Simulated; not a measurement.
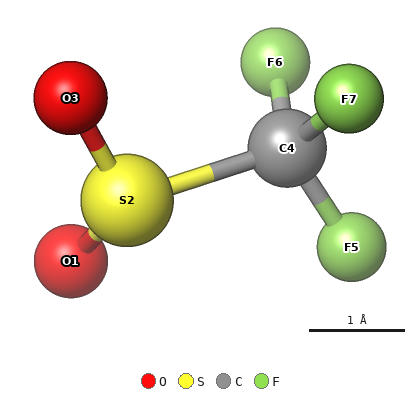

The structure as given in the input (ball-and-stick view, seen at an oblique angle; atoms are numbered from 1 in the order of the input). Bond lengths as drawn: C–F 1.32 to 1.33 Å, C–S 1.85 Å and O–S 1.41 to 1.42 Å.

Geometry relaxation, with input and output: CF₃O₂S

- system: CF₃O₂S, multiplicity 2
- method: r2SCAN/def2-SVP, UKS

Figures and captions count atoms from 1; the log counts them from 0 in places.

The program's output:
```
The last accepted step is kept in runs//last_step.txt (removed where the run ends without a failure and the disk answers)
Functional definition: r2SCAN
  name "r2SCAN"
  parameter k0 = 0.174
  parameter k1 = 0.065
  parameter a1 = 4.9479
  exchange = r2scan_x(k0 = k0, k1 = k1, a1 = a1)
  correlation = r2scan_c
1093 factors; their error is unknown
mean field evaluation 1: about -24083.4533 eV, gradient 5.5e1 eV
mean field evaluation 2: about -24031.2431 eV, gradient 1.3e2 eV
mean field evaluation 4: about -24093.4350 eV, gradient 6.9e0 eV
mean field evaluation 8: about -24093.6252 eV, gradient 1.7e-1 eV
mean field evaluation 16: about -24093.5620 eV, gradient 8.5e-4 eV
mean field -24093.56196539 eV, -885.4220710252 hartree, gradient 5.5e-5 eV, S^2 0.754035; 0 other end points of the search recorded, 0 dependent functions left out
the calculation of the forces begins
reference -24093.56196922 eV, -885.4220711661 hartree; 33, 32 occupied and 69, 70 virtual orbitals, 1093 factors
relax step   1: F+E_penalty+E_count = -24093.56196539 eV  Δ(F+E_penalty+E_count) = +0.000e0 eV  max|allowed force component| = 3.202e0 eV/Å  Δτ_max = 0.0000 Å  (35 SCF iters, accepted)
these checks for a lower state are left out or cut short: starts, cluster_reference, orbital_swaps, neighbouring_geometries, increment
1093 factors; their error is unknown
mean field -24093.79250725 eV, -885.4305432822 hartree, gradient 1.4e-5 eV, S^2 0.754568; 0 other end points of the search recorded, 0 dependent functions left out
the calculation of the forces begins
reference -24093.79251110 eV, -885.4305434238 hartree; 33, 32 occupied and 69, 70 virtual orbitals, 1093 factors
relax step   2: F+E_penalty+E_count = -24093.79250725 eV  Δ(F+E_penalty+E_count) = -2.305e-1 eV  max|allowed force component| = 1.683e0 eV/Å  Δτ_max = 0.0406 Å  (38 SCF iters, accepted)
these checks for a lower state are left out or cut short: starts, cluster_reference, orbital_swaps, neighbouring_geometries, increment
1093 factors; their error is unknown
mean field evaluation 32: about -24093.8412 eV, gradient 8.1e-4 eV
mean field -24093.84123898 eV, -885.4323341405 hartree, gradient 1.3e-5 eV, S^2 0.754955; 0 other end points of the search recorded, 0 dependent functions left out
the calculation of the forces begins
reference -24093.84124285 eV, -885.4323342825 hartree; 33, 32 occupied and 69, 70 virtual orbitals, 1093 factors
relax step   3: F+E_penalty+E_count = -24093.84123898 eV  Δ(F+E_penalty+E_count) = -4.873e-2 eV  max|allowed force component| = 1.093e0 eV/Å  Δτ_max = 0.0793 Å  (38 SCF iters, accepted)
these checks for a lower state are left out or cut short: starts, cluster_reference, orbital_swaps, neighbouring_geometries, increment
1093 factors; their error is unknown
mean field -24093.86362753 eV, -885.4331569043 hartree, gradient 1.3e-5 eV, S^2 0.756098; 0 other end points of the search recorded, 0 dependent functions left out
the calculation of the forces begins
reference -24093.86363142 eV, -885.4331570474 hartree; 33, 32 occupied and 69, 70 virtual orbitals, 1093 factors
relax step   4: F+E_penalty+E_count = -24093.86362753 eV  Δ(F+E_penalty+E_count) = -2.239e-2 eV  max|allowed force component| = 7.869e-1 eV/Å  Δτ_max = 0.0962 Å  (45 SCF iters, accepted)
these checks for a lower state are left out or cut short: starts, cluster_reference, orbital_swaps, neighbouring_geometries, increment
1093 factors; their error is unknown
mean field -24093.89266564 eV, -885.4342240354 hartree, gradient 2.0e-5 eV, S^2 0.755451; 0 other end points of the search recorded, 0 dependent functions left out
the calculation of the forces begins
reference -24093.89266954 eV, -885.4342241785 hartree; 33, 32 occupied and 69, 70 virtual orbitals, 1093 factors
relax step   5: F+E_penalty+E_count = -24093.89266564 eV  Δ(F+E_penalty+E_count) = -2.904e-2 eV  max|allowed force component| = 8.221e-2 eV/Å  Δτ_max = 0.0388 Å  (39 SCF iters, accepted)
these checks for a lower state are left out or cut short: starts, cluster_reference, orbital_swaps, neighbouring_geometries, increment
1093 factors; their error is unknown
mean field -24093.89290978 eV, -885.4342330072 hartree, gradient 2.2e-5 eV, S^2 0.755595; 0 other end points of the search recorded, 0 dependent functions left out
the calculation of the forces begins
reference -24093.89291368 eV, -885.4342331505 hartree; 33, 32 occupied and 69, 70 virtual orbitals, 1093 factors
relax step   6: F+E_penalty+E_count = -24093.89290978 eV  Δ(F+E_penalty+E_count) = -2.441e-4 eV  max|allowed force component| = 8.569e-2 eV/Å  Δτ_max = 0.0311 Å  (38 SCF iters, accepted)
these checks for a lower state are left out or cut short: starts, cluster_reference, orbital_swaps, neighbouring_geometries, increment
1093 factors; their error is unknown
mean field -24093.89415027 eV, -885.4342785942 hartree, gradient 1.4e-5 eV, S^2 0.755499; 0 other end points of the search recorded, 0 dependent functions left out
the calculation of the forces begins
reference -24093.89415416 eV, -885.4342787375 hartree; 33, 32 occupied and 69, 70 virtual orbitals, 1093 factors
relax step   7: F+E_penalty+E_count = -24093.89415027 eV  Δ(F+E_penalty+E_count) = -1.240e-3 eV  max|allowed force component| = 1.124e-2 eV/Å  Δτ_max = 0.0162 Å  (38 SCF iters, accepted)
these checks for a lower state are left out or cut short: starts, cluster_reference, orbital_swaps, neighbouring_geometries, increment
1093 factors; their error is unknown
mean field evaluation 64: about -24093.9575 eV, gradient 1.4e-1 eV
mean field -24093.89416336 eV, -885.4342790756 hartree, gradient 2.4e-5 eV, S^2 0.755508; 0 other end points of the search recorded, 0 dependent functions left out
the calculation of the forces begins
reference -24093.89416726 eV, -885.4342792189 hartree; 33, 32 occupied and 69, 70 virtual orbitals, 1093 factors
relax step   8: F+E_penalty+E_count = -24093.89416336 eV  Δ(F+E_penalty+E_count) = -1.310e-5 eV  max|allowed force component| = 1.730e-3 eV/Å  Δτ_max = 0.0015 Å  (32 SCF iters, accepted)
```

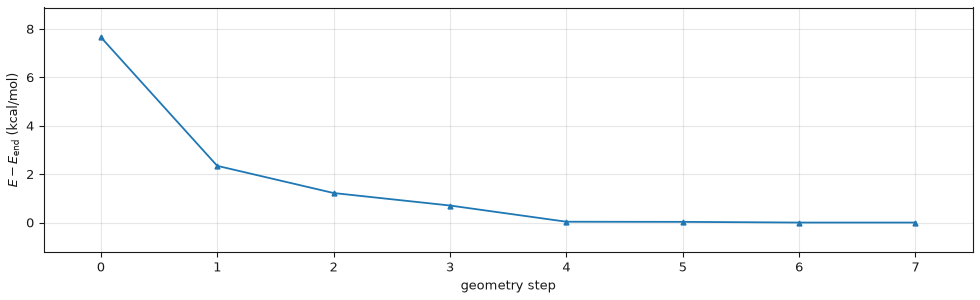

Progress of the relaxation, step by step (the first geometry is step 0 here and step 1 in the log).

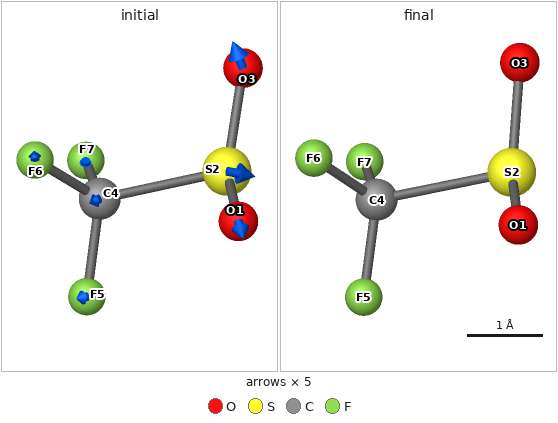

Before (left) and after (right) the relaxation, at one scale (ball-and-stick view, seen at a tilt). The blue arrows give the displacements, magnified 5 times. The energy falls by 7.66 kcal/mol in 7 geometry steps. The largest force component goes from 3.2 to 0.0017 eV/Å. The largest move after the best rigid fit is that of S2, 0.083 Å. Largest moves by element: S 0.083 Å, O 0.081 Å, F 0.036 Å, C 0.034 Å. Among the contacts that change: S2–C4 1.848 → 1.941 Å, S2–O3 1.414 → 1.483 Å, O1–S2 1.422 → 1.483 Å, C4–F5 1.327 → 1.320 Å. Among the angles that change: O1–S2–C4 106.8° → 103.4°. (Atoms are counted from 1 in the order of the input.)

```
1093 factors; their error is unknown
mean field -24093.89416336 eV, -885.4342790756 hartree, gradient 2.4e-5 eV, S^2 0.755508; 1 other end points of the search recorded, 0 dependent functions left out
the calculation of the forces begins
reference -24093.89416726 eV, -885.4342792189 hartree; 33, 32 occupied and 69, 70 virtual orbitals, 1093 factors
Total energy: -24093.89416726 eV, -885.4342792189 hartree
Atom 0 at     1.488831    -0.563162     1.033091 Å, force    -0.000407    -0.000758     0.000336 eV/Å
Atom 1 at     0.256969    -0.823583     0.250165 Å, force     0.000859    -0.000664     0.000459 eV/Å
Atom 2 at     0.174321    -1.867160    -0.799780 Å, force     0.000567     0.000219     0.000019 eV/Å
Atom 3 at    -0.005508     0.827830    -0.735725 Å, force    -0.000754     0.000952     0.001433 eV/Å
Atom 4 at    -0.051842     1.825102     0.127771 Å, force    -0.001112    -0.000777    -0.001730 eV/Å
Atom 5 at     1.004016     0.990553    -1.569371 Å, force     0.000650    -0.000468    -0.001322 eV/Å
Atom 6 at    -1.140888     0.738381    -1.402861 Å, force     0.000196     0.001496     0.000804 eV/Å
Dipole moment:    -0.302466     0.282099     0.016031 e Å
```

Trajectory as extended XYZ (Å, eV, eV/Å), 8 frames, from step=1 to step=8:
```
7
Properties=species:S:1:pos:R:3:forces:R:3 step=1 energy=-24093.56197
O     1.4629   -0.5819    0.9857    3.2023   0.7401   1.8989
S     0.2985   -0.7789    0.1944   -2.9775   1.5015   1.9242
O     0.1445   -1.8377   -0.7300   -0.3894  -3.1262  -3.1225
C     0.0031    0.7967   -0.7252    0.0032   1.0763  -0.4308
F    -0.0766    1.8017    0.1382    0.0370  -0.1002   0.1075
F     1.0144    1.0041   -1.5475    0.3201   0.1066  -0.3132
F    -1.1209    0.7238   -1.4123   -0.1957  -0.1981  -0.0642
7
Properties=species:S:1:pos:R:3:forces:R:3 step=2 energy=-24093.79251
O     1.4798   -0.5635    0.9901    1.6829   0.3694   1.0172
S     0.2732   -0.7924    0.2232   -1.4396   0.6324   0.9524
O     0.1402   -1.8432   -0.7582   -0.1921  -1.5981  -1.5955
C     0.0061    0.8026   -0.7275   -0.0543   0.7674  -0.3177
F    -0.0730    1.8024    0.1407    0.0474  -0.0718  -0.0241
F     1.0209    1.0063   -1.5537   -0.0049  -0.0287   0.0103
F    -1.1214    0.7157   -1.4113   -0.0395  -0.0706  -0.0427
7
Properties=species:S:1:pos:R:3:forces:R:3 step=3 energy=-24093.84124
O     1.4947   -0.6179    1.0459    0.7654   0.2693   0.1684
S     0.2987   -0.8118    0.2206   -1.0931   0.2797   0.7597
O     0.1356   -1.9050   -0.7399    0.0755  -0.4660  -0.7964
C     0.0023    0.8427   -0.7496    0.2043   0.0755  -0.0983
F    -0.0792    1.8294    0.1267    0.0111  -0.1025   0.0276
F     1.0031    1.0610   -1.5823    0.0787   0.0101  -0.0706
F    -1.1293    0.7297   -1.4181   -0.0418  -0.0661   0.0096
7
Properties=species:S:1:pos:R:3:forces:R:3 step=4 energy=-24093.86363
O     1.5109   -0.5407    0.9944   -0.3974  -0.1960   0.0398
S     0.2303   -0.8284    0.2828    0.7869   0.0305  -0.6293
O     0.1488   -1.8417   -0.8112   -0.0987   0.0917   0.4379
C     0.0022    0.8183   -0.7305   -0.1427   0.1139  -0.0076
F    -0.0653    1.8148    0.1336    0.0079   0.0332  -0.0779
F     1.0231    0.9941   -1.5537   -0.2178  -0.1560   0.2537
F    -1.1241    0.7115   -1.4122    0.0618   0.0828  -0.0166
7
Properties=species:S:1:pos:R:3:forces:R:3 step=5 energy=-24093.89267
O     1.5009   -0.5538    1.0125    0.0051  -0.0319   0.0456
S     0.2543   -0.8182    0.2541    0.0606  -0.0180  -0.0178
O     0.1558   -1.8567   -0.7995   -0.0101  -0.0599   0.0101
C    -0.0034    0.8215   -0.7309   -0.0822   0.0775  -0.0004
F    -0.0639    1.8206    0.1302    0.0059   0.0193   0.0011
F     1.0137    0.9873   -1.5531    0.0305   0.0049  -0.0248
F    -1.1315    0.7273   -1.4100   -0.0098   0.0081  -0.0138
7
Properties=species:S:1:pos:R:3:forces:R:3 step=6 energy=-24093.89291
O     1.4925   -0.5767    1.0319   -0.0220   0.0611   0.0211
S     0.2557   -0.8222    0.2522    0.0857  -0.0488  -0.0280
O     0.1719   -1.8752   -0.7878   -0.0548   0.0260  -0.0269
C    -0.0030    0.8328   -0.7404   -0.0092  -0.0206   0.0207
F    -0.0566    1.8257    0.1281    0.0030   0.0036  -0.0141
F     1.0040    1.0075   -1.5743   -0.0108  -0.0323   0.0305
F    -1.1386    0.7360   -1.4064    0.0082   0.0111  -0.0033
7
Properties=species:S:1:pos:R:3:forces:R:3 step=7 energy=-24093.89415
O     1.4890   -0.5637    1.0329   -0.0001   0.0035   0.0003
S     0.2570   -0.8230    0.2498    0.0027  -0.0112   0.0060
O     0.1737   -1.8679   -0.7987   -0.0015   0.0026  -0.0035
C    -0.0052    0.8277   -0.7359   -0.0006   0.0098  -0.0018
F    -0.0520    1.8246    0.1280   -0.0041   0.0006   0.0017
F     1.0040    0.9921   -1.5695    0.0060  -0.0055  -0.0042
F    -1.1405    0.7381   -1.4032   -0.0023   0.0003   0.0014
7
Properties=species:S:1:pos:R:3:forces:R:3 step=8 energy=-24093.89416
O     1.4888   -0.5632    1.0331   -0.0004  -0.0008   0.0003
S     0.2570   -0.8236    0.2502    0.0009  -0.0007   0.0005
O     0.1743   -1.8672   -0.7998    0.0006   0.0002   0.0000
C    -0.0055    0.8278   -0.7357   -0.0008   0.0010   0.0014
F    -0.0518    1.8251    0.1278   -0.0011  -0.0008  -0.0017
F     1.0040    0.9906   -1.5694    0.0006  -0.0005  -0.0013
F    -1.1409    0.7384   -1.4029    0.0002   0.0015   0.0008
```

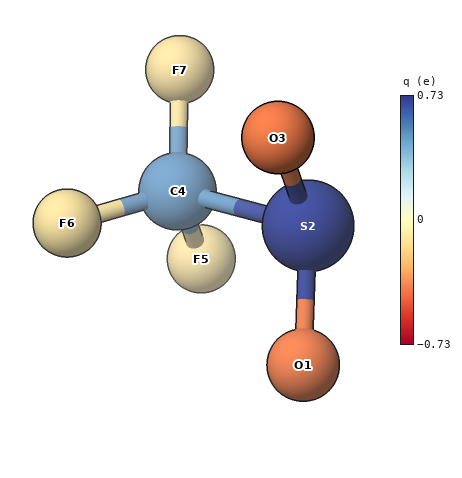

Mulliken charges, as the colour of each atom (ball-and-stick view, seen at a tilt; atoms are numbered from 1 in the order of the input; Mulliken charges depend strongly on the basis). By element: O −0.39, S +0.69, C +0.50 and F −0.13 e.

This output came from the following input.

Input file:
```yaml
crystal:
  periodic: [false, false, false]
  atoms:
    - {symbol: O, position_ang: [1.462890, -0.581870, 0.985740]}
    - {symbol: S, position_ang: [0.298500, -0.778940, 0.194370]}
    - {symbol: O, position_ang: [0.144480, -1.837650, -0.729970]}
    - {symbol: C, position_ang: [0.003130, 0.796730, -0.725230]}
    - {symbol: F, position_ang: [-0.076560, 1.801740, 0.138180]}
    - {symbol: F, position_ang: [1.014380, 1.004120, -1.547510]}
    - {symbol: F, position_ang: [-1.120920, 0.723830, -1.412290]}
basis:
  gaussian:
    orbitals: def2-SVP
magnetization:
  spin_polarized: true
  initial_magnetization: 1
hamiltonian:
  xc: {name: r2SCAN}
relax: {}
```

Launched with:
```bash
dft run run.yaml --threads 8 --pin off --max-ram 17400MiB --events-out events.jsonl --progress --plain --runs-dir runs
```

Summary:

- outcome: converged
- total energy: −885.434279 hartree
- basis functions: 102
- largest force: 0.002 eV/Å
- ⟨S²⟩: 0.756
- SCF solution under orbital rotations: stable
- dipole moment: 1.99 D
- hardware: 8 threads of Arm Neoverse V2, 24 GiB of memory available, shared host
- wall time: 20 s (CPU time 2.4 min)
- peak memory: 0.26 GiB
